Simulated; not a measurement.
BSiNH₈: several calculations on one system

### Relaxation

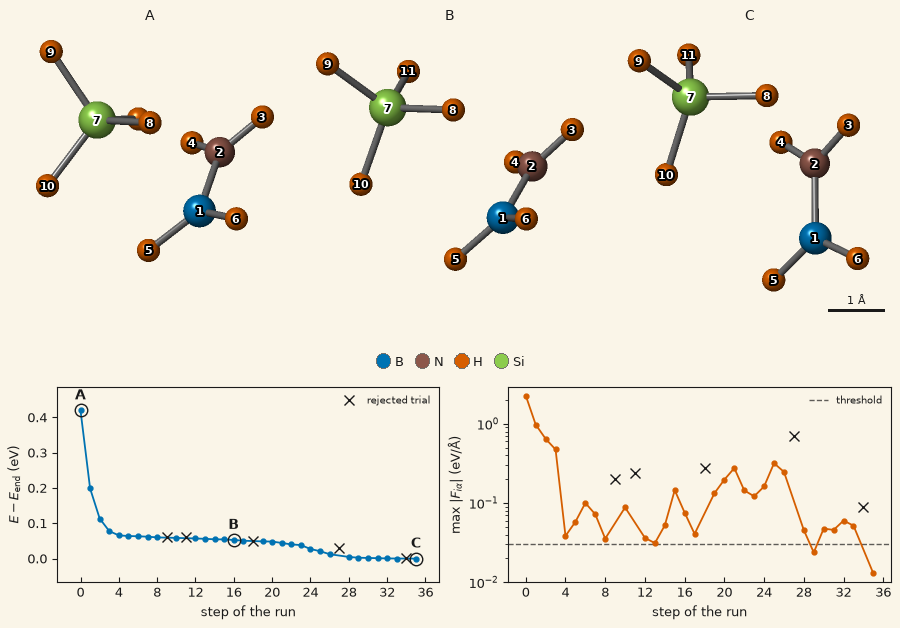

Frames of a relaxation of BSiNH8, marked on the history of the run. Style: ball-and-stick. Shown from a free direction.

The run was meant to prepare an end point of a later path (reaction) calculation, from a guessed geometry; whether the relaxed structure still is that end point isn't judged here.

These are results of an electronic-structure code, RKS B3LYP-D4/6-31G*, not measurements.

The input:
```yaml
crystal:
  periodic: [false, false, false]
  atoms:
    - { symbol: B, position_ang: [0.068236, -0.246946, 0.304244] }
    - { symbol: "N", position_ang: [0.073556, -0.794146, 1.663853] }
    - { symbol: H, position_ang: [-0.76839, -1.045036, 2.16111] }
    - { symbol: H, position_ang: [0.920525, -0.945454, 2.19357] }
    - { symbol: H, position_ang: [1.115912, 0.011231, -0.207314] }
    - { symbol: H, position_ang: [-0.980985, -0.1242, -0.254172] }
    - { symbol: Si, position_ang: [-0.373729, 2.812093, 0.957899] }
    - { symbol: H, position_ang: [-1.754911, 2.862491, 0.411237] }
    - { symbol: H, position_ang: [-0.245124, 3.842202, 2.028714] }
    - { symbol: H, position_ang: [0.593523, 3.125061, -0.126335] }
    - { symbol: H, position_ang: [-0.107514, 1.475704, 1.514095] }
basis:
  gaussian: { orbitals: "6-31G*" }
hamiltonian:
  xc: b3lyp
  dispersion: d4
relax:
  f_tol: 0.03
  max_steps: 50
```

Launched with:
```bash
dft run input.yaml --threads 1 --pin off --max-ram 2048MiB --backend cpu --events-out ev --progress --plain --runs-dir out
```

> What happens along the run?

After 30 accepted moves (35 points after the start) the energy has fallen by 0.420 eV. Largest force component: 2.3 eV/Å at the start, 0.013 eV/Å at the end. The line search rejected the trial steps at points 9, 11, 18, 27, 34 of the run, counted from 0. The forces were under the threshold at step 29 (counted from 0), but the run went on from there. The largest move after the best rigid fit is that of H11, 1.47 Å. By element the largest moves are H 1.47 Å, B 0.60 Å, N 0.46 Å, Si 0.45 Å. Near-neighbour distances that change, for instance: B1–N2 1.466 → 1.394 Å, Si7–H11 1.472 → 1.487 Å. The run took 94 s on 1 thread of Arm Neoverse V1 (shared host), peak memory 0.13 GiB. From step 0 to 16: H11 moves most (1.03 Å), energy −0.367 eV. From step 16 to 35: H4 moves most (1.12 Å), energy −0.053 eV.

| step | E − E(0), eV | largest force component, eV/Å | note |
| --- | --- | --- | --- |
| 0 | 0.0000 | 2.2693 |  |
| 1 | -0.2209 | 0.9782 |  |
| 2 | -0.3061 | 0.6466 |  |
| 3 | -0.3418 | 0.4744 |  |
| 4 | -0.3539 | 0.0384 |  |
| 5 | -0.3556 | 0.0579 |  |
| 6 | -0.3564 | 0.1003 |  |
| 7 | -0.3576 | 0.0721 |  |
| 8 | -0.3596 | 0.0355 |  |
| 9 | -0.3591 | 0.2031 | rejected |
| 10 | -0.3610 | 0.0880 |  |
| 11 | -0.3595 | 0.2376 | rejected |
| 13 | -0.3636 | 0.0312 |  |
| 14 | -0.3650 | 0.0522 |  |
| 15 | -0.3653 | 0.1454 |  |
| 17 | -0.3690 | 0.0408 |  |
| 18 | -0.3685 | 0.2734 | rejected |
| 19 | -0.3709 | 0.1331 |  |
| 21 | -0.3753 | 0.2762 |  |
| 22 | -0.3795 | 0.1444 |  |
| 23 | -0.3813 | 0.1216 |  |
| 24 | -0.3924 | 0.1620 |  |
| 26 | -0.4071 | 0.2474 |  |
| 27 | -0.3904 | 0.7071 | rejected |
| 28 | -0.4149 | 0.0455 |  |
| 30 | -0.4178 | 0.0476 |  |
| 31 | -0.4184 | 0.0458 |  |
| 32 | -0.4192 | 0.0600 |  |
| 34 | -0.4193 | 0.0886 | rejected |
| 35 | -0.4197 | 0.0129 |  |

### Relaxation

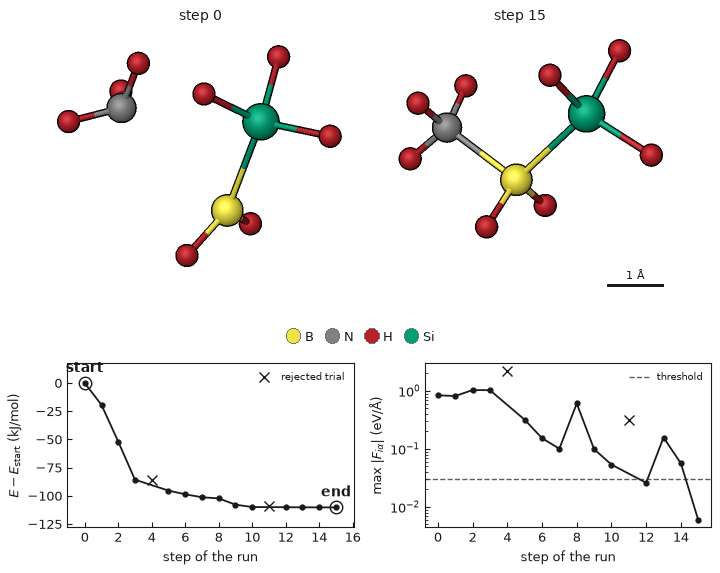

First and last geometry of a relaxation of BSiNH$_{8}$, with the history of the run. The picture is a ball-and-stick view, seen at a tilt.

The run was meant to prepare an end point of a later path (reaction) calculation, from a guessed geometry; whether the relaxed structure still is that end point isn't judged here.

Computed with an electronic-structure code, RKS B3LYP-D4/6-31G*. Set-up: no spin polarisation; force threshold 0.03 eV/Å; at most 50 steps.

Read the history and describe the run.

Answer. It converged. An H atom moves most after the best rigid fit: 1.10 Å. Largest moves by element: H 1.10 Å, B 0.77 Å, N 0.37 Å, Si 0.18 Å. Near-neighbour distances that change, for instance: B–N 2.729 → 1.659 Å, B–Si 1.970 → 2.030 Å, H–N 1.036 → 1.021 Å, B–H 1.196 → 1.209 Å. New bonds form, among them: B–N (2.73 → 1.66 Å). Bond angles that change, for instance: H–B–Si 121.2° → 112.6°, H–B–H 117.4° → 112.7°, H–Si–H 105.7° → 103.5°. Over 13 accepted moves (15 points after the start) the energy falls by 110.2 kJ/mol. Largest force component: 0.84 eV/Å at the start, 0.006 eV/Å at the end. The line search rejected the trial steps at points 4, 11 of the run, counted from 0. The forces were under the threshold at step 12 (counted from 0), but the run went on from there.

| step | E − E(0), kJ/mol | largest force component, eV/Å | note |
| --- | --- | --- | --- |
| 0 | 0.00 | 0.8397 |  |
| 1 | -19.33 | 0.8175 |  |
| 2 | -51.93 | 1.0338 |  |
| 3 | -85.66 | 1.0298 |  |
| 4 | -85.48 | 2.2360 | rejected |
| 5 | -95.28 | 0.3187 |  |
| 6 | -98.61 | 0.1531 |  |
| 7 | -101.18 | 0.1009 |  |
| 8 | -102.21 | 0.6070 |  |
| 9 | -107.76 | 0.0990 |  |
| 10 | -109.87 | 0.0537 |  |
| 11 | -109.23 | 0.3133 | rejected |
| 12 | -110.02 | 0.0261 |  |
| 13 | -110.13 | 0.1571 |  |
| 14 | -110.14 | 0.0565 |  |
| 15 | -110.21 | 0.0060 |  |

Limits of the set-up: the start holds two separate molecules, 2.4 Å apart at their closest, whose relative position is a soft coordinate.

### Path

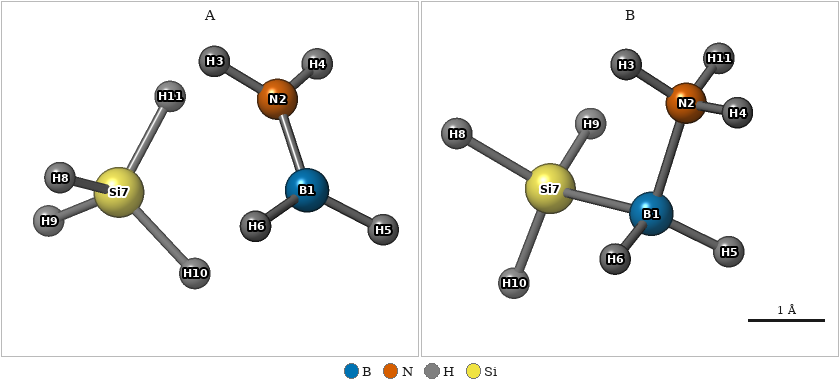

The two relaxed end points of a path for BSiNH8, made up at the start of BNH4 and SiH4. A ball-and-stick model, seen from a free direction.

These are results of an electronic-structure code, RKS B3LYP-D4/6-31G*, not measurements.

Set-up: 5 movable images; climbing image; force threshold 0.05 eV/Å; iteration limit 60.

Start:
```xyz
11

B     0.1903   -0.7221   -0.0325
N    -0.0713   -0.5314    1.3238
H    -1.0056   -0.4818    1.7086
H     0.6527   -0.4410    2.0246
H     1.3276   -0.7763   -0.4004
H    -0.7311   -0.8271   -0.7893
Si   -0.3623    2.9440    1.3569
H    -1.6855    2.3415    1.0533
H    -0.5268    4.4139    1.5207
H     0.5912    2.6745    0.2527
H     0.1620    2.3788    2.6285
```

End:
```xyz
11

B     0.2203    0.4891    0.4090
N    -0.0425   -0.1528    1.9155
H    -1.0340   -0.1465    2.1601
H     0.2792   -1.1212    1.9585
H     1.4152    0.4068    0.2413
H    -0.4063   -0.2201   -0.3441
Si   -0.4376    2.4098    0.4072
H    -1.9010    2.5538    0.7283
H     0.2349    3.2819    1.4334
H    -0.2415    3.1027   -0.9015
H     0.4543    0.3693    2.6392
```

What barrier does the band find between them, and by what path?

The energy climbs by 51.7 kcal/mol to image 4 and then falls by 43.2 kcal/mol, so the end point sits at +8.5 kcal/mol. Breaking: Si7–H11 (1.49 → 1.84 at the top → 3.15 Å). Forming: B1–Si7 (3.96 → 2.25 at the top → 2.03 Å), N2–H11 (3.20 → 1.36 at the top → 1.02 Å). The band is converged.

Energies of the converged images:

```csv
image,path (Å),E (kcal/mol)
0,0.00,0.0
1,1.67,0.0
2,3.35,1.0
3,5.02,3.1
4,6.69,51.7
5,9.35,9.4
6,12.01,8.5
```

The geometry at the top of the path:

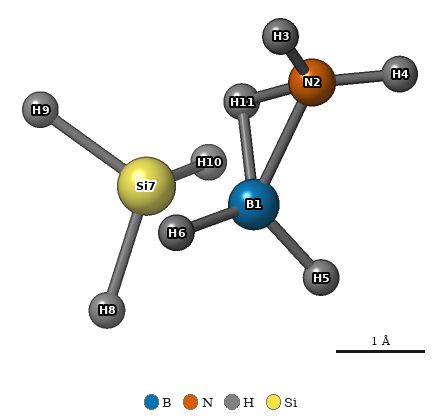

Limits of the set-up: the start holds two separate molecules, 2.9 Å apart at their closest, whose relative position is a soft coordinate.

Cost: 8.6 min on 1 thread of Arm Neoverse V1, on a shared host, peak memory 0.12 GiB.
